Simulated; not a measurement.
# SiSn2: the cell at several levels of theory

How does the equilibrium cell of SiSn2 as one 6-atom ordering (P-3m1) on the diamond lattice depend on the functional? It is relaxed with PBE and r2SCAN. This is a trial cell built on a prototype, not taken from a measured structure, and it needn't be the compound's ground state.

Code: an electronic-structure code. PAW datasets, plane waves, zero pressure. (Calculated; spin-unpolarised; the phase may be known or hypothetical.)

## (1) The system as given

This is the cell as the run starts from it, not yet at rest; its lengths are not the crystal's.

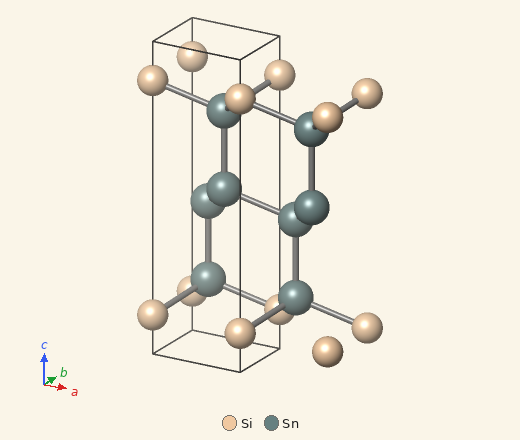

The structure, slightly off an axis: silicon light orange, tin teal. 2×1×1 cells are drawn.

As a file:

```cif
data_structure
_symmetry_space_group_name_H-M 'P 1'
_symmetry_Int_Tables_number 1
_cell_length_a 4.2349
_cell_length_b 4.2349
_cell_length_c 10.3733
_cell_angle_alpha 90.000
_cell_angle_beta 90.000
_cell_angle_gamma 120.000
_cell_volume 161.11
loop_
_atom_site_label
_atom_site_type_symbol
_atom_site_fract_x
_atom_site_fract_y
_atom_site_fract_z
_atom_site_occupancy
Si1 Si 0.00000 0.00000 0.87500 1
Sn1 Sn 0.66667 0.33333 0.54167 1
Sn2 Sn 0.33333 0.66667 0.20833 1
Sn3 Sn 0.66667 0.33333 0.79167 1
Sn4 Sn 0.33333 0.66667 0.45833 1
Si2 Si 0.00000 0.00000 0.12500 1
```

## (2) Relaxation with PBE

File input.yaml:

```yaml
crystal:
  lattice:
    - [4.2348955997, 0.0, 0.0]
    - [-2.1174477999, 3.6675271718, 0.0]
    - [0.0, 0.0, 10.3733333333]
  atoms:
    - { symbol: Si, position: [0.0, 0.0, 0.875] }
    - { symbol: Sn, position: [0.6666666667, 0.3333333333, 0.5416666667] }
    - { symbol: Sn, position: [0.3333333333, 0.6666666667, 0.2083333333] }
    - { symbol: Sn, position: [0.6666666667, 0.3333333333, 0.7916666667] }
    - { symbol: Sn, position: [0.3333333333, 0.6666666667, 0.4583333333] }
    - { symbol: Si, position: [0.0, 0.0, 0.125] }
kpoints:
  mp_grid: { grid: [6, 6, 2] }
hamiltonian:
  xc: pbe
scf:
  occupations: { method: fermi_dirac, width: 0.02 }
relax:
  f_tol: 0.005
  cell: {}
```

Launch:

```sh
> dft run input.yaml --threads 4 --pin off --max-ram 6451MiB --backend cpu --events-out ev --progress --plain --runs-dir out
```

The program printed, shortened:

```text
Warning: RAYON_NUM_THREADS=4 ignored (pool sized by the plan → 4); use --threads N
[...]
Pseudopotentials: kind: paw
Pseudopotential: Si, paw, valence charge 4, recommended cutoff 420 eV (normal), Si.paw
Pseudopotential: Sn, paw, valence charge 14, recommended cutoff 420 eV (normal), Sn.paw
Functional definition: PBE
[...]
Crystal: 6 atoms, lattice volume = 161.114 Å³
Basis set: ecut = 420 eV, 3185 PW (Γ), exchange–correlation on 60×60×144 points (8 copies of the dense FFT grid, shifted against one another)
Bands: 39, of which v1, the nominal top of the filled ones, is band 32 counted from 1 (31 counted from 0)
Symmetry: 12 space group operations
Space group: P-3m1 (ITA 164), of the structure as read, at distance tolerance 5.4e-5 Å
k-points: 14 of 72
[...]
SCF iter   1: F=—  HF=-25366.398965 eV  |F-HF|=—  |Δ(HF+E_count)|=         —  Δρ=1.09e-3  dr2=5.52e-3  ethr=1.77e-3  ⟨swp⟩=8.1  Hψ=2468  notcnv=0
[...]
relax step   1: F+E_penalty+E_count = -25366.40077010 eV  Δ(F+E_penalty+E_count) = +0.000e0 eV  max|allowed force component| = 2.057e0 eV/Å  Δτ_max = 0.0000 Å  P = +10.167 GPa  Ω = 161.114 Å³  (7 SCF iters, dr2 threshold 1.00e-7 eV, accepted)
[...]
Entropy (-TS):   -0.001175 eV (-0.196 meV/atom)
Fermi energy:    7.048250 eV
[...]
--- Forces (eV/Å), atoms counted from 1 ---
  atom   1  Si    -0.00000000     0.00000000     0.00031097
  atom   2  Sn    -0.00000000     0.00000000    -0.00315577
  atom   3  Sn    -0.00000000     0.00000000    -0.00063652
  atom   4  Sn    -0.00000000    -0.00000000     0.00063652
  atom   5  Sn     0.00000000    -0.00000000     0.00315577
  atom   6  Si     0.00000000    -0.00000000    -0.00031097
[...]
--- Stress (GPa, compression-positive) ---
        0.003010       0.000000       0.000000
        0.000000       0.003010      -0.000000
        0.000000      -0.000000       0.014537
  P = ⅓ Tr σ = 0.0069 GPa (0.069 kbar)
--- Relaxed structure (6 steps of the walk, 6 accepted, 1 SCFs on fresh bases) ---
  F+E_penalty+E_count = -25367.75386828 eV   max|allowed force component| = 3.156e-3 eV/Å   (the final SCF, on the basis selected at the relaxed cell)
  cell:  # Å, volume = 184.5913 Å³
    - [4.434089564968772, 3.0225406856752745e-11, 1.1991174425630633e-32]
    - [-2.217044782510562, 3.8400342059033346, 4.731234271078807e-32]
    - [4.7729920482330565e-32, 1.2360825560808684e-31, 10.841059998345214]
  atoms:
    - { symbol: Si, position: [5.0994771638518966e-33, 4.6153125788052495e-33, 0.8908450415410893] }
    - { symbol: Sn, position: [0.6666666666666667, 0.33333333333333326, 0.5518923790716362] }
    - { symbol: Sn, position: [0.33333333333333326, 0.6666666666666665, 0.18362800466021484] }
    - { symbol: Sn, position: [0.6666666666666667, 0.33333333333333326, 0.8163719953397851] }
    - { symbol: Sn, position: [0.33333333333333326, 0.6666666666666665, 0.4481076209283637] }
    - { symbol: Si, position: [-3.9737871818045594e-33, -4.556964758601157e-33, 0.10915495845891068] }
```

It took 12 s on 4 threads of Arm Neoverse V1, shared host; peak memory 0.56 GiB.

Step by step:

```csv
step,energy change (meV/atom),largest force (eV/Å),pressure (GPa),volume (Å³/atom)
1,0.0,2.0568,10.17,26.852
2,-203.7,0.6161,2.33,29.454
3,-223.4,0.2469,0.67,30.384
4,-224.6,0.0165,0.08,30.719
5,-224.7,0.0107,0.01,30.760
6,-224.7,0.0033,0.00,30.765
7,-225.5,0.0032,0.01,30.765
```

Step 7 solves the same cell on a plane-wave basis chosen anew, so the energy can jump there without a move.

The table lists every geometry solved, with passes on a fresh basis, whose energies don't compare exactly with the rows above.

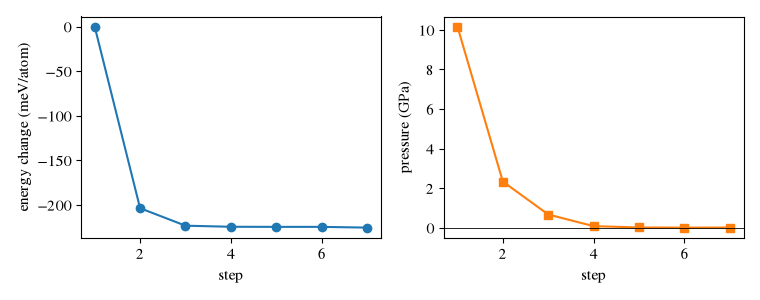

How energy and pressure fell into place.

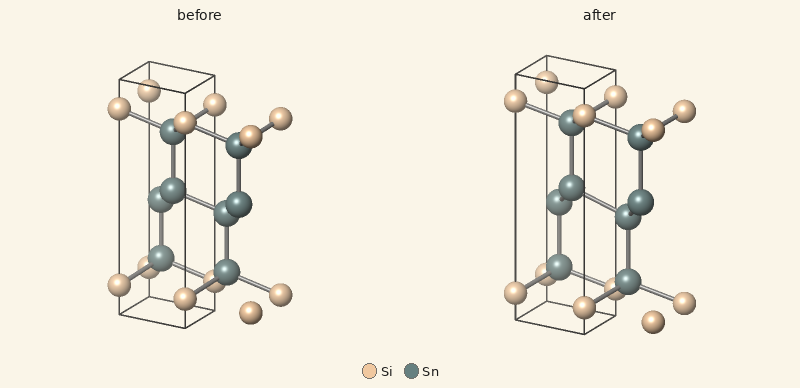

Before and after, at one scale.

|  | before | after | change |
| --- | --- | --- | --- |
| a (Å) | 4.235 | 4.434 | +4.70 % |
| c (Å) | 10.373 | 10.841 | +4.51 % |
| volume (Å³/atom) | 26.852 | 30.765 | +14.57 % |
| shortest distance (Å) | 2.593 | 2.367 | -8.74 % |
| space group | P-3m1 | P-3m1 | same |

(Part 1 of 2 ends here.)
